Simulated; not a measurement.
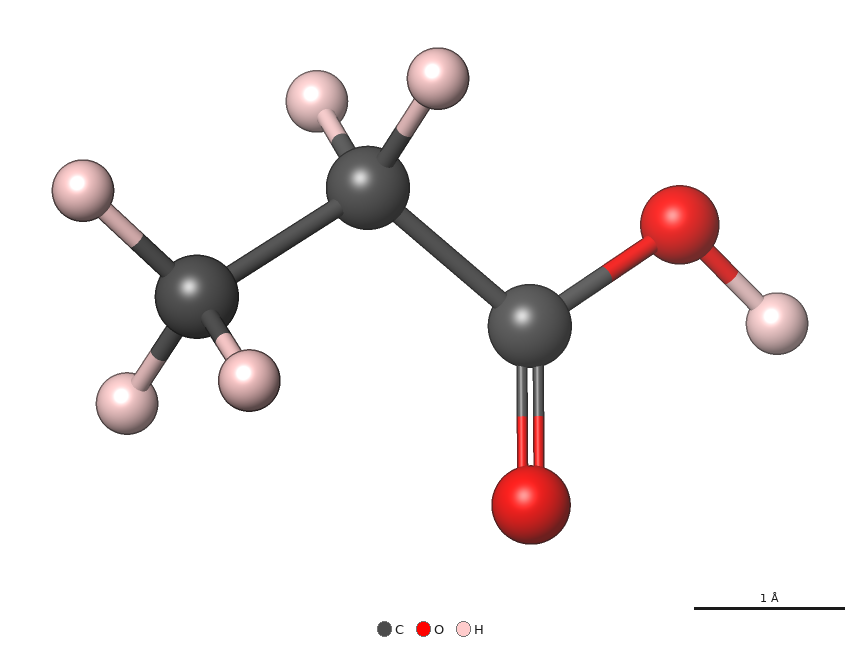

Ball-and-stick drawing of a structure. Double and triple bonds are drawn as two and three sticks.

The computed structure is the end point of a PBE0-D4/def2-TZVP optimisation.

> Count the atoms of each element.

C3H6O2, 11 atoms: 3 carbon, 6 hydrogen and 2 oxygen.

> How many bonds of each kind are drawn?

5 C–H, 2 C–C, 2 C–O, 1 O–H.

> Give a SMILES string for it.

CCC(=O)O

More results for the same structure follow; atom numbers are the same in all pictures, views and colours differ.

**Geometry**

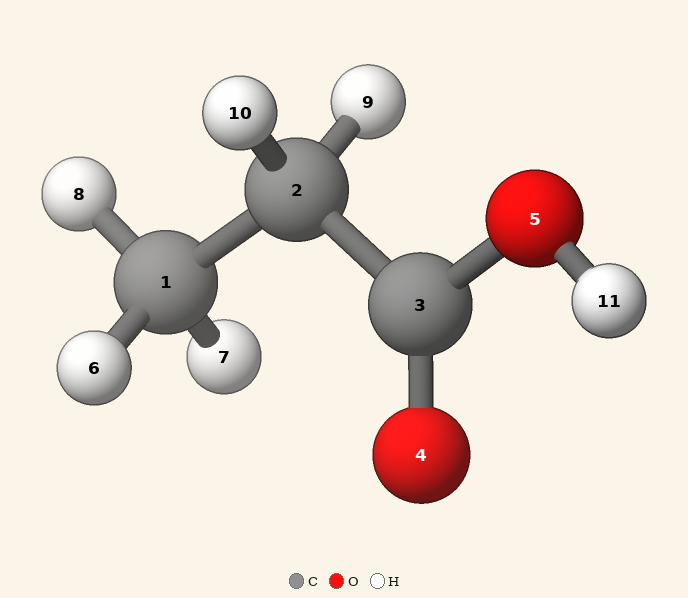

Numbered structure.

List the bonds and their lengths.

```
  bond  length (Å)   order
 C1–C2       1.514  single
 C1–H6       1.091  single
 C1–H7       1.091  single
 C1–H8       1.091  single
 C2–C3       1.501  single
 C2–H9       1.095  single
C2–H10       1.095  single
 C3–O4       1.201  double
 C3–O5       1.346  single
O5–H11       0.967  single
```

**Electronic properties**

Method: RKS PBE0-D4/def2-SVP.

> Give the HOMO–LUMO gap at this level.

8.47 eV.

> What is the HOMO energy (Kohn–Sham orbital)?

−7.94 eV.

> Give the dispersion correction at this level.

−14.1 kJ/mol.

**Dipole moment**

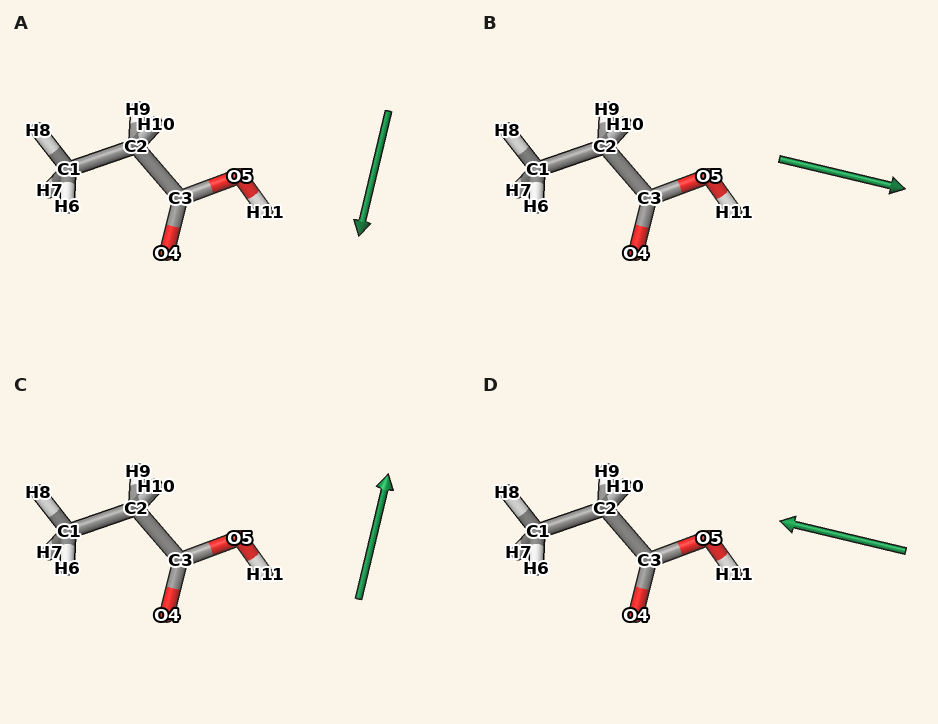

The same molecule four times, each with an arrow. Properties computed with RKS ωB97M-V/def2-TZVPP.

> Which arrow points along the dipole moment, from the negative to the positive end?

C. The dipole moment is 1.63 D; it points from the side of O4 to the side of H9, H10 (the outermost atoms at the two ends).

**Vibrations**

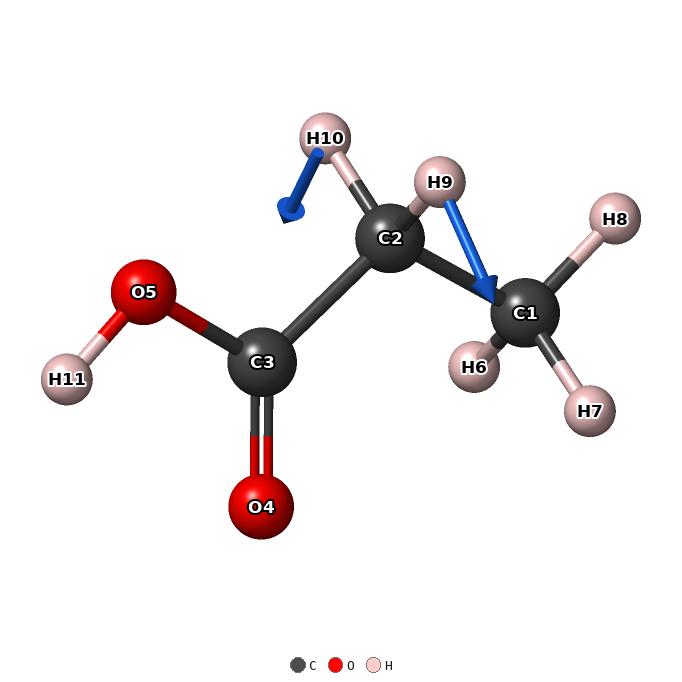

The arrows show one normal mode. Harmonic vibrations computed with RKS PBE0-D4/def2-TZVP at a stationary point of the same level.

> What kind of motion is it?

Mostly H–C–H bending.

> Estimate its harmonic wavenumber.

1450 cm⁻¹; it is mode 18 of 27 counted from the lowest.

**Charges**

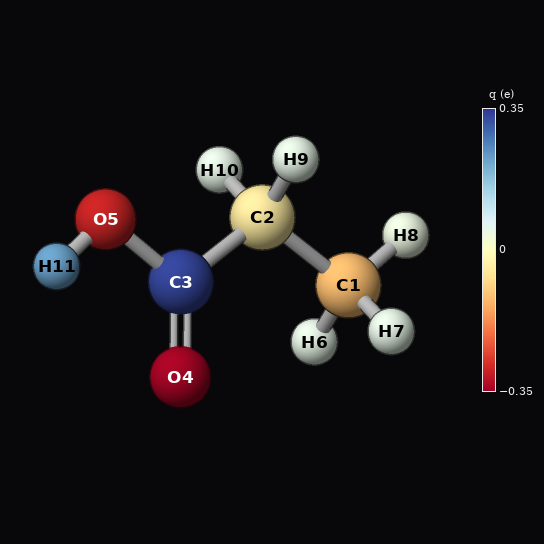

Atoms are coloured by their Mulliken charges. Method: RKS r2SCAN-D4/def2-TZVPP.

> Which atom carries the highest charge (most positive or least negative)?

C3 (0.33 e).

> And the lowest?

O4 (−0.34 e).

Give the Mulliken charges atom by atom.

| atom | value (e) |
| --- | --- |
| C1 | −0.11 |
| C2 | −0.04 |
| C3 | 0.33 |
| O4 | −0.34 |
| O5 | −0.29 |
| H6 | 0.05 |
| H7 | 0.05 |
| H8 | 0.04 |
| H9 | 0.05 |
| H10 | 0.05 |
| H11 | 0.22 |

Mulliken values depend strongly on the basis set and can even reverse the polarity of a bond.

Wall times with 11 atoms in the input: PBE0-D4/def2-SVP single point, 0.8 s; r2SCAN-D4/def2-TZVPP single point, 3.7 s; wB97M-V/def2-TZVPP single point, 8.5 s; PBE0-D4/def2-TZVP relaxation, 16 s; PBE0-D4/def2-TZVP vibrational analysis, 1.8 min. They ran on 4 threads of Arm Neoverse V1. Launch command: `dft run in.yaml --threads 4 --pin off --events-out ev --progress --plain --max-ram 10444MiB`. This isn't a like-for-like benchmark. The hosts were shared with other jobs. The program was a development build.
